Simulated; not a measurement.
# F on Ag(111): change of the work function, part 2 of 5

Aim: the work function of Ag(111) at several coverages of F (hcp site), and the dipole that each adsorbate carries.

Plane-wave DFT, PBE, built-in PAW (the session's first sound run).

So far, work function, upper face (eV): step 2 (the clean slab) 4.47.

**3. Adsorbate added, k-mesh 4×4×1, coverage 0.111 ML**

System of this step: Ag36F (F/Ag(111)). The cell holds 37 atoms: 36 Ag and 1 F. Its edges and angles: a = 8.676 Å, b = 8.676 Å, c = 26.298 Å, α = 90.0°, β = 90.0°, γ = 60.0°. Vacuum lies along c.

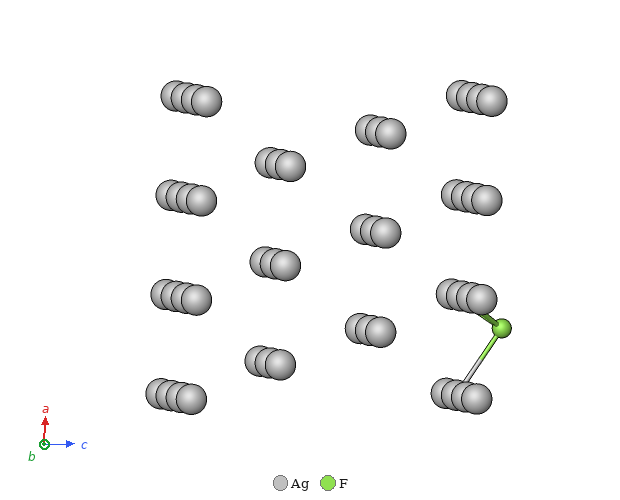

The cell of this step (silver light grey, fluorine green). Bonds to atoms that aren't drawn are left out. Some periodic images of atoms are drawn too.

The clean slab as it ended is repeated in the plane and the adsorbate is set on one face; the cell's size fixes the coverage, and the k-mesh shrinks with it to keep the sampling density about even. Adsorbate and upper layers relax, since the dipole depends on the height.

The input, input.yaml:

```yaml
crystal:
  lattice:
    - [8.6762002052, 1.0e-10, 0.0]
    - [4.3381001025, 7.5138097861, 0.0]
    - [0.0, 0.0, 26.2980716495]
  atoms:
    - { symbol: Ag, position: [0.0, 0.0, 0.342230416] }
    - { symbol: Ag, position: [0.1111111111, 0.1111111111, 0.4320226499] }
    - { symbol: Ag, position: [0.2222222222, 0.2222222222, 0.5228536607] }
    - { symbol: Ag, position: [0.0, 0.0, 0.6145409244] }
    - { symbol: Ag, position: [0.0, 0.3333333333, 0.342230416] }
    - { symbol: Ag, position: [0.1111111111, 0.4444444444, 0.4320226499] }
    - { symbol: Ag, position: [0.2222222222, 0.5555555556, 0.5228536607] }
    - { symbol: Ag, position: [0.0, 0.3333333333, 0.6145409244] }
    - { symbol: Ag, position: [0.0, 0.6666666667, 0.342230416] }
    - { symbol: Ag, position: [0.1111111111, 0.7777777778, 0.4320226499] }
    - { symbol: Ag, position: [0.2222222222, 0.8888888889, 0.5228536607] }
    - { symbol: Ag, position: [0.0, 0.6666666667, 0.6145409244] }
    - { symbol: Ag, position: [0.3333333333, 0.0, 0.342230416] }
    - { symbol: Ag, position: [0.4444444444, 0.1111111111, 0.4320226499] }
    - { symbol: Ag, position: [0.5555555556, 0.2222222222, 0.5228536607] }
    - { symbol: Ag, position: [0.3333333333, 0.0, 0.6145409244] }
    - { symbol: Ag, position: [0.3333333333, 0.3333333333, 0.342230416] }
    - { symbol: Ag, position: [0.4444444444, 0.4444444444, 0.4320226499] }
    - { symbol: Ag, position: [0.5555555556, 0.5555555556, 0.5228536607] }
    - { symbol: Ag, position: [0.3333333333, 0.3333333333, 0.6145409244] }
    - { symbol: Ag, position: [0.3333333333, 0.6666666667, 0.342230416] }
    - { symbol: Ag, position: [0.4444444444, 0.7777777778, 0.4320226499] }
    - { symbol: Ag, position: [0.5555555556, 0.8888888889, 0.5228536607] }
    - { symbol: Ag, position: [0.3333333333, 0.6666666667, 0.6145409244] }
    - { symbol: Ag, position: [0.6666666667, 0.0, 0.342230416] }
    - { symbol: Ag, position: [0.7777777778, 0.1111111111, 0.4320226499] }
    - { symbol: Ag, position: [0.8888888889, 0.2222222222, 0.5228536607] }
    - { symbol: Ag, position: [0.6666666667, 0.0, 0.6145409244] }
    - { symbol: Ag, position: [0.6666666667, 0.3333333333, 0.342230416] }
    - { symbol: Ag, position: [0.7777777778, 0.4444444444, 0.4320226499] }
    - { symbol: Ag, position: [0.8888888889, 0.5555555556, 0.5228536607] }
    - { symbol: Ag, position: [0.6666666667, 0.3333333333, 0.6145409244] }
    - { symbol: Ag, position: [0.6666666667, 0.6666666667, 0.342230416] }
    - { symbol: Ag, position: [0.7777777778, 0.7777777778, 0.4320226499] }
    - { symbol: Ag, position: [0.8888888889, 0.8888888889, 0.5228536607] }
    - { symbol: Ag, position: [0.6666666667, 0.6666666667, 0.6145409244] }
    - { symbol: F, position: [0.2222222222, 0.2222222222, 0.657769584] }
kpoints:
  mp_grid: { grid: [4, 4, 1] }
hamiltonian:
  xc: pbe
scf:
  occupations: { method: fermi_dirac, width: 0.1 }
  convergence: { dr2_threshold: 1.0e-08 }
efield:
  axis: 3
  dipole_correction: true
  ramp_position: 0.97
  ramp_width: 0.06
relax:
  f_tol: 0.02
  max_steps: 60
  constraints:
    - { sites: [0, 1, 4, 5, 8, 9, 12, 13, 16, 17, 20, 21, 24, 25, 28, 29, 32, 33] }
output:
  bader: true
  write_potential: true
  write_density: true
  volumetric_format: npy
```

Command:

```
> dft run input.yaml --threads 8 --pin off --max-ram 12288MiB --backend cpu --events-out ev --progress --plain --runs-dir out
```

Numbers of over 12 decimals in the logs are rounded to 6 here.

Output:

```text
[...]
Crystal: 37 atoms, lattice volume = 1714.406 Å³
Basis set: ecut = 420 eV, 33621 PW (Γ), exchange–correlation on 120×120×360 points (8 copies of the dense FFT grid, shifted against one another)
Bands: 415, of which v1, the nominal top of the filled ones, is band 346 counted from 1 (345 counted from 0)
Symmetry: 6 space group operations
[...]
k-points: 4 of 16 (time reversal used)
[...]
SCF iter   1: F=—  HF=-274060.737846 eV  |F-HF|=—  |Δ(HF+E_count)|=         —  Δρ=1.31e-3  dr2=1.28e-1  ethr=1.77e-3  p=-0.028 e·Å  D=-2.99e-3 V/Å  ΔV_dip=0.08 eV  dr2_dipole=9.38e-3  V_vac-E_F(+/−)=4.49/4.41 eV  ⟨swp⟩=6.2  Hψ=6404  notcnv=0  defer=136
[...]
SCF iter   9: F=-274060.778717 eV  HF=-274060.778717 eV  |F-HF|=4.13e-9  |Δ(HF+E_count)|=   4.64e-8  Δρ=2.90e-7  dr2=2.07e-9  ethr=1.45e-12  p=-0.030 e·Å  D=-3.19e-3 V/Å  ΔV_dip=0.08 eV  dr2_dipole=9.31e-11  V_vac-E_F(+/−)=4.58/4.50 eV  ⟨swp⟩=8.0  Hψ=9623  notcnv=0
SCF 1 converged in 9 iterations: F = -274060.778717 eV  dr2 = 2.07e-9
[...]
relax step   1: F+E_penalty+E_count = -274060.77871746 eV  Δ(F+E_penalty+E_count) = +0.000e0 eV  max|allowed force component| = 4.912e0 eV/Å  Δτ_max = 0.0000 Å  (9 SCF iters, accepted)
[...]
SCF iter   9: F=-274061.658194 eV  HF=-274061.658194 eV  |F-HF|=7.15e-8  |Δ(HF+E_count)|=   3.11e-8  Δρ=3.77e-7  dr2=2.37e-9  ethr=1.45e-12  p=-0.097 e·Å  D=-1.02e-2 V/Å  ΔV_dip=0.27 eV  dr2_dipole=1.18e-10  V_vac-E_F(+/−)=4.77/4.50 eV  ⟨swp⟩=8.2  Hψ=9661  notcnv=0
SCF 2 converged in 9 iterations: F = -274061.658194 eV  dr2 = 2.37e-9
[...]
relax step   2: F+E_penalty+E_count = -274061.65819433 eV  Δ(F+E_penalty+E_count) = -8.795e-1 eV  max|allowed force component| = 1.711e0 eV/Å  Δτ_max = 0.1857 Å  (9 SCF iters, accepted)
SCF iter   1: F=—  HF=-274061.894642 eV  |F-HF|=—  |Δ(HF+E_count)|=         —  Δρ=1.70e-3  dr2=8.71e-2  ethr=8.87e-5  p=-0.097 e·Å  D=-1.02e-2 V/Å  ΔV_dip=0.27 eV  dr2_dipole=1.14e-2  V_vac-E_F(+/−)=4.77/4.50 eV  ⟨swp⟩=3.8  Hψ=3811  notcnv=0  defer=186
[...]
SCF iter   8: F=-274061.867011 eV  HF=-274061.867011 eV  |F-HF|=4.70e-8  |Δ(HF+E_count)|=   1.26e-7  Δρ=6.48e-7  dr2=6.94e-9  ethr=1.45e-12  p=-0.162 e·Å  D=-1.70e-2 V/Å  ΔV_dip=0.45 eV  dr2_dipole=1.09e-10  V_vac-E_F(+/−)=4.95/4.50 eV  ⟨swp⟩=7.2  Hψ=11042  notcnv=0
SCF 3 converged in 8 iterations: F = -274061.867011 eV  dr2 = 6.94e-9
relax step   3: F+E_penalty+E_count = -274061.86701095 eV  Δ(F+E_penalty+E_count) = -2.088e-1 eV  max|allowed force component| = 5.413e-1 eV/Å  Δτ_max = 0.1610 Å  (8 SCF iters, accepted)
[...]
relax step   4: F+E_penalty+E_count = -274061.91367407 eV  Δ(F+E_penalty+E_count) = -4.666e-2 eV  max|allowed force component| = 9.878e-2 eV/Å  Δτ_max = 0.1620 Å  (8 SCF iters, accepted)
SCF iter   1: F=—  HF=-274061.915722 eV  |F-HF|=—  |Δ(HF+E_count)|=         —  Δρ=4.03e-4  dr2=2.39e-3  ethr=4.41e-6  p=-0.223 e·Å  D=-2.35e-2 V/Å  ΔV_dip=0.62 eV  dr2_dipole=1.63e-4  V_vac-E_F(+/−)=5.12/4.50 eV  ⟨swp⟩=3.5  Hψ=3034  notcnv=0  defer=193
[...]
SCF iter   7: F=-274061.915579 eV  HF=-274061.915579 eV  |F-HF|=3.27e-8  |Δ(HF+E_count)|=   1.52e-7  Δρ=3.54e-7  dr2=2.72e-9  ethr=1.45e-12  p=-0.212 e·Å  D=-2.24e-2 V/Å  ΔV_dip=0.59 eV  dr2_dipole=2.91e-10  V_vac-E_F(+/−)=5.09/4.50 eV  ⟨swp⟩=8.0  Hψ=9628  notcnv=0
SCF 5 converged in 7 iterations: F = -274061.915579 eV  dr2 = 2.72e-9
relax step   5: F+E_penalty+E_count = -274061.91557932 eV  Δ(F+E_penalty+E_count) = -1.905e-3 eV  max|allowed force component| = 4.982e-3 eV/Å  Δτ_max = 0.0346 Å  (7 SCF iters, accepted)
NSCF: frozen V_eff on 4 k-points
[...]
WARN: The output density's exchange-correlation potential varies sharply where the density is thin. Do not read a vacuum level from v_tot or v_xc, or from such a field of the output density. On a cell that repeats whose density bears no net charge and no dipole along the vacuum's axis use v_es (v_loc + v_h of the components); under efield.dipole_correction with no amplitude use v_es + v_field, which holds any externa [...]
SCF converged after 7 iterations
Free energy (F): -274061.915579 eV
[...]
Internal energy: -274061.587264 eV  (E = F + TS)
E sigma→0 (E₀):  -274061.751422 eV
Entropy (-TS):   -0.328315 eV (-8.873 meV/atom)
Fermi energy:    3.207491 eV
Dipole field:    D = -0.022370 V/Å  (p = -0.211945 e·Å, saw-weighted, corrected)
Work function:   Φ+ = 5.0882 eV   Φ− = 4.5000 eV
[...]
--- Forces (eV/Å), atoms counted from 1 ---
  atom   1  Ag     0.00018265     0.00010545    -0.13853549
  atom   2  Ag     0.00022061     0.00012737     0.14251383
  atom   3  Ag     0.00000000     0.00000000    -0.00146934
  atom   4  Ag    -0.00412608    -0.00238219     0.00039549
  atom   5  Ag    -0.00067196     0.00038796    -0.15689156
  atom   6  Ag     0.00000000    -0.00025474     0.14251383
  atom   7  Ag    -0.00185577     0.00148477     0.00017752
  atom   8  Ag     0.00431482    -0.00249116    -0.00132170
  atom   9  Ag     0.00000000    -0.00021090    -0.13853549
  atom  10  Ag     0.04003897    -0.02311651     0.16376054
  atom  11  Ag    -0.00221374     0.00086476     0.00017752
  atom  12  Ag    -0.00000000     0.00476439     0.00039549
  atom  13  Ag     0.00000000    -0.00077591    -0.15689156
  atom  14  Ag    -0.00022061     0.00012737     0.14251383
  atom  15  Ag     0.00035797    -0.00234953     0.00017752
  atom  16  Ag    -0.00000000     0.00498233    -0.00132170
  atom  17  Ag     0.00067196     0.00038796    -0.15689156
  atom  18  Ag    -0.00610057    -0.00352217     0.11801748
  atom  19  Ag     0.00000000     0.00000000    -0.00069347
  atom  20  Ag    -0.00431482    -0.00249116    -0.00132170
  atom  21  Ag    -0.00461476     0.00266433    -0.13129057
  atom  22  Ag    -0.00000000     0.00704434     0.11801748
  atom  23  Ag     0.00221374     0.00086476     0.00017752
  atom  24  Ag    -0.00171154     0.00098816     0.00358840
  atom  25  Ag    -0.00018265     0.00010545    -0.13853549
  atom  26  Ag    -0.00000000     0.04623302     0.16376054
  atom  27  Ag    -0.00035797    -0.00234953     0.00017752
  atom  28  Ag     0.00412608    -0.00238219     0.00039549
  atom  29  Ag     0.00000000    -0.00532866    -0.13129057
  atom  30  Ag     0.00610057    -0.00352217     0.11801748
  atom  31  Ag     0.00185577     0.00148477     0.00017752
  atom  32  Ag     0.00000000    -0.00197631     0.00358840
  atom  33  Ag     0.00461476     0.00266433    -0.13129057
  atom  34  Ag    -0.04003897    -0.02311651     0.16376054
  atom  35  Ag    -0.00000000     0.00000000     0.00100627
  atom  36  Ag     0.00171154     0.00098816     0.00358840
  atom  37  F     -0.00000000     0.00000000    -0.00061394
  max |Σ_I F_I| component: 3.89e-6 eV/Å
--- Band table (eV) ---
  k-point 0: bands = [... 342 lower, 1.6326, 2.3559, 2.8118, 2.8202, 2.8202, 2.9809, 2.9809, 3.2473, ... 65 higher]
  k-point 1: bands = [... 342 lower, 2.2407, 2.5049, 2.5453, 2.6489, 2.9141, 3.7511, 3.7893, 3.9599, ... 65 higher]
  k-point 2: bands = [... 342 lower, 2.9911, 2.9990, 3.2118, 3.3142, 3.4101, 3.7143, 3.7564, 3.7733, ... 65 higher]
  k-point 3: bands = [... 342 lower, 3.0548, 3.1581, 3.1947, 3.6198, 3.6446, 3.7093, 3.7815, 3.8396, ... 65 higher]
--- Relaxed structure (5 steps of the walk, 5 accepted, 0 SCFs on fresh bases) ---
  F+E_penalty+E_count = -274061.91557932 eV   max|allowed force component| = 4.982e-3 eV/Å
  atoms:
[...]
- { symbol: Ag, position: [0.111111, 0.111111, 0.432023] }
    - { symbol: Ag, position: [0.222222, 0.222222, 0.524031] }
    - { symbol: Ag, position: [-0.00117364, -0.00117364, 0.613664] }
    - { symbol: Ag, position: [2.222225181647275e-11, 0.333333, 0.342230416] }
    - { symbol: Ag, position: [0.111111, 0.444444, 0.432023] }
    - { symbol: Ag, position: [0.222639, 0.554123, 0.523214] }
    - { symbol: Ag, position: [-0.00744458, 0.337056, 0.615460] }
    - { symbol: Ag, position: [-1.1111056519297335e-11, 0.666667, 0.342230416] }
    - { symbol: Ag, position: [0.111111, 0.777778, 0.432023] }
    - { symbol: Ag, position: [0.222639, 0.889904, 0.523214] }
    - { symbol: Ag, position: [-0.00117364, 0.669014, 0.613664] }
    - { symbol: Ag, position: [0.333333, 2.222222843677617e-11, 0.342230416] }
    - { symbol: Ag, position: [0.444444, 0.111111, 0.432023] }
    - { symbol: Ag, position: [0.554123, 0.222639, 0.523214] }
    - { symbol: Ag, position: [0.337056, -0.00744458, 0.615460] }
    - { symbol: Ag, position: [0.333333, 0.333333, 0.342230416] }
    - { symbol: Ag, position: [0.444444, 0.444444, 0.432023] }
    - { symbol: Ag, position: [0.555556, 0.555556, 0.522206] }
    - { symbol: Ag, position: [0.337056, 0.337056, 0.615460] }
    - { symbol: Ag, position: [0.333333, 0.666667, 0.342230416] }
    - { symbol: Ag, position: [0.444444, 0.777778, 0.432023] }
    - { symbol: Ag, position: [0.554123, 0.889904, 0.523214] }
    - { symbol: Ag, position: [0.333766, 0.666450, 0.613951] }
    - { symbol: Ag, position: [0.666667, -1.1111107654569526e-11, 0.342230416] }
    - { symbol: Ag, position: [0.777778, 0.111111, 0.432023] }
    - { symbol: Ag, position: [0.889904, 0.222639, 0.523214] }
    - { symbol: Ag, position: [0.669014, -0.00117364, 0.613664] }
    - { symbol: Ag, position: [0.666667, 0.333333, 0.342230416] }
    - { symbol: Ag, position: [0.777778, 0.444444, 0.432023] }
    - { symbol: Ag, position: [0.889904, 0.554123, 0.523214] }
    - { symbol: Ag, position: [0.666450, 0.333766, 0.613951] }
    - { symbol: Ag, position: [0.666667, 0.666667, 0.342230416] }
    - { symbol: Ag, position: [0.777778, 0.777778, 0.432023] }
    - { symbol: Ag, position: [0.888889, 0.888889, 0.521948] }
    - { symbol: Ag, position: [0.666450, 0.666450, 0.613951] }
    - { symbol: F, position: [0.222222, 0.222222, 0.675800] }
--- Bader charges: 37 sites ---
  site symbol  charge [e]  shift [e]
     0     Ag     -0.0179     0.0000
     1     Ag      0.0196     0.0000
     2     Ag      0.0098     0.0000
     3     Ag      0.0100     0.0000
     4     Ag     -0.0183     0.0000
     5     Ag      0.0196     0.0000
     6     Ag      0.0197     0.0000
     7     Ag      0.1603     0.0004
     8     Ag     -0.0179     0.0000
     9     Ag      0.0179     0.0000
    10     Ag      0.0197     0.0000
    11     Ag      0.0100     0.0000
    12     Ag     -0.0183     0.0000
    13     Ag      0.0196     0.0000
    14     Ag      0.0197     0.0000
    15     Ag      0.1603     0.0004
    16     Ag     -0.0183     0.0000
    17     Ag      0.0164     0.0000
    18     Ag      0.0219     0.0000
    19     Ag      0.1603     0.0004
    20     Ag     -0.0160     0.0000
    21     Ag      0.0164     0.0000
    22     Ag      0.0197     0.0000
    23     Ag      0.0015     0.0000
    24     Ag     -0.0179     0.0000
    25     Ag      0.0179     0.0000
    26     Ag      0.0197     0.0000
    27     Ag      0.0100     0.0000
    28     Ag     -0.0160     0.0000
    29     Ag      0.0164     0.0000
    30     Ag      0.0197     0.0000
    31     Ag      0.0015     0.0000
    32     Ag     -0.0160     0.0000
    33     Ag      0.0179     0.0000
    34     Ag      0.0181     0.0000
    35     Ag      0.0015     0.0000
    36      F     -0.6889     0.0012
  estimated error of the sums over rays = 2.9e-4 e
```

Run time: 3.5 min. Hardware: 8 threads of AMD EPYC 7R13 (Zen 3), shared host; peak memory 9.5 GiB.

This run has no spin polarisation although its electron count is odd.

The steps of the relaxation:

```csv
step,energy less that of the first step (eV),largest force component (eV/Å)
1,0.0000,4.9118
2,-0.8795,1.7110
3,-1.0883,0.5413
4,-1.1350,0.0988
5,-1.1369,0.0050
```

Forces are held to the 6 operations that the run works with; a distortion that breaks them can't arise in this run.

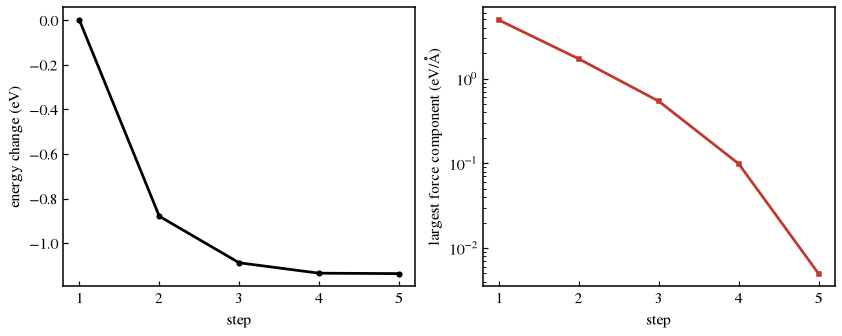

Energy and largest force along the relaxation.

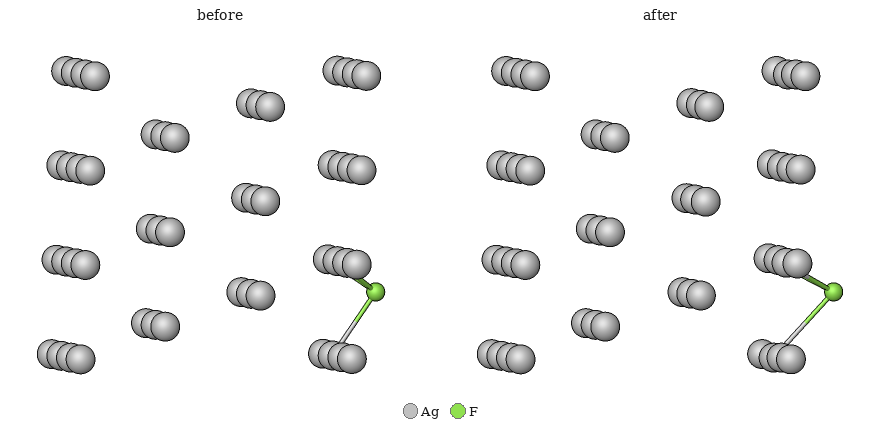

Before and after, at one scale. Bonds to atoms that aren't drawn are left out.

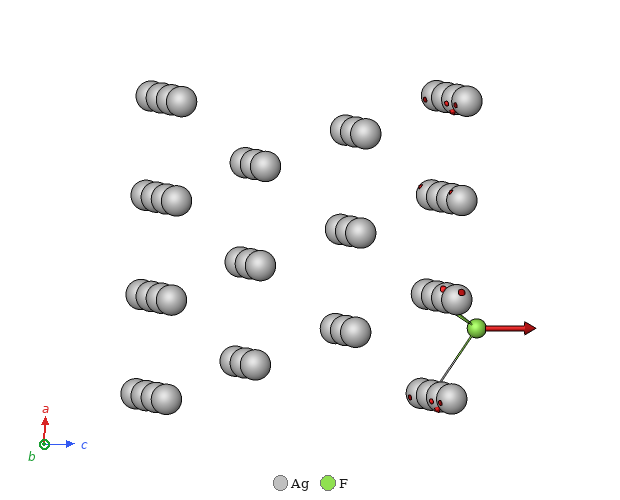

Displacements in the relaxation, exaggerated; the longest in the cell stands for 0.47 Å. Bonds to atoms that aren't drawn are left out. Some periodic images of atoms are drawn too.

The atoms that moved most (Å):

```csv
atom,dx,dy,dz,length
F37,0.000,0.000,0.474,0.474
Ag16,0.000,-0.056,0.024,0.061
Ag8,-0.048,0.028,0.024,0.061
Ag20,0.048,0.028,0.024,0.061
Ag3,0.000,0.000,0.031,0.031
Ag4,-0.015,-0.009,-0.023,0.029
Ag12,0.000,0.018,-0.023,0.029
Ag28,0.015,-0.009,-0.023,0.029
```

The relaxed structure:

```
Ag F
1.0
     8.67620    0.00000    0.00000
     4.33810    7.51381    0.00000
     0.00000    0.00000   26.29807
Ag F
36 1
Direct
  0.00000 0.00000 0.34223
  0.11111 0.11111 0.43202
  0.22222 0.22222 0.52403
  0.99883 0.99883 0.61366
  0.00000 0.33333 0.34223
  0.11111 0.44444 0.43202
  0.22264 0.55412 0.52321
  0.99256 0.33706 0.61546
  0.00000 0.66667 0.34223
  0.11111 0.77778 0.43202
  0.22264 0.88990 0.52321
  0.99883 0.66901 0.61366
  0.33333 0.00000 0.34223
  0.44444 0.11111 0.43202
  0.55412 0.22264 0.52321
  0.33706 0.99256 0.61546
  0.33333 0.33333 0.34223
  0.44444 0.44444 0.43202
  0.55556 0.55556 0.52221
  0.33706 0.33706 0.61546
  0.33333 0.66667 0.34223
  0.44444 0.77778 0.43202
  0.55412 0.88990 0.52321
  0.33377 0.66645 0.61395
  0.66667 0.00000 0.34223
  0.77778 0.11111 0.43202
  0.88990 0.22264 0.52321
  0.66901 0.99883 0.61366
  0.66667 0.33333 0.34223
  0.77778 0.44444 0.43202
  0.88990 0.55412 0.52321
  0.66645 0.33377 0.61395
  0.66667 0.66667 0.34223
  0.77778 0.77778 0.43202
  0.88889 0.88889 0.52195
  0.66645 0.66645 0.61395
  0.22222 0.22222 0.67580
```

Numbers from this step:

```
energy at zero smearing        : -274061.7514 eV
work function, upper face      : 5.088 eV
work function, lower face      : 4.500 eV
dipole along the normal        : -0.2119 e·Å
step between the vacuum levels : 0.5883 eV
```

Running mean over 2.361 Å of the planar mean; the ramp of the sawtooth is left out. Table of electron's electrostatic potential energy less the Fermi level by z:

```csv
z (Å),electron's electrostatic potential energy less the Fermi level (eV)
4,4.50
6,4.43
8,-2.20
10,-5.98
12,-5.87
14,-5.95
16,-5.82
18,3.01
20,5.08
22,5.09
```

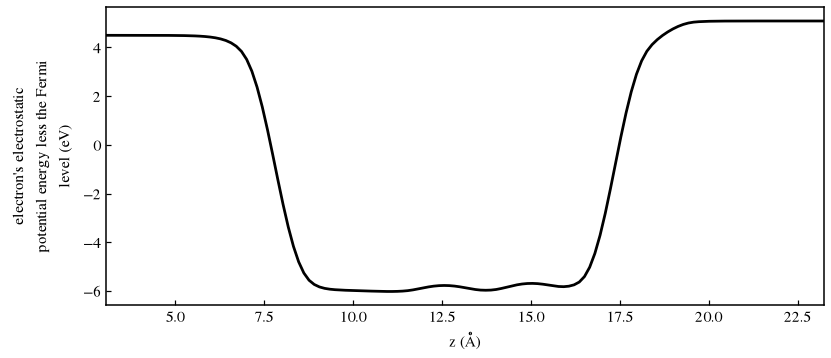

Electron's electrostatic potential energy less the Fermi level, plotted against z.

The relaxation took 5 steps and lowered the energy by 1.1 eV; the largest force on the free atoms ends at 0.0050 eV/Å.

The covered face has 5.09 eV, +0.62 eV against the clean one; the bare back face has moved by +0.05 eV, a measure of how thin the slab is.

(Continued in part 3 of 5.)

[Logs are printed without paths, hosts, clocks, repeated set-up lines and the standing remarks that a program may print on its own settings, such as how far it seeks lower states.]

[Hosts, paths, dates, database ids (printed as entryN), source tags and the programs' standing remarks are cut or masked in the printed files.]

[Maps of the electrostatic potential energy from the program leave out the sawtooth potential of an applied field or a dipole correction, so their vacuum need not be flat; planar profiles and work functions include it.]
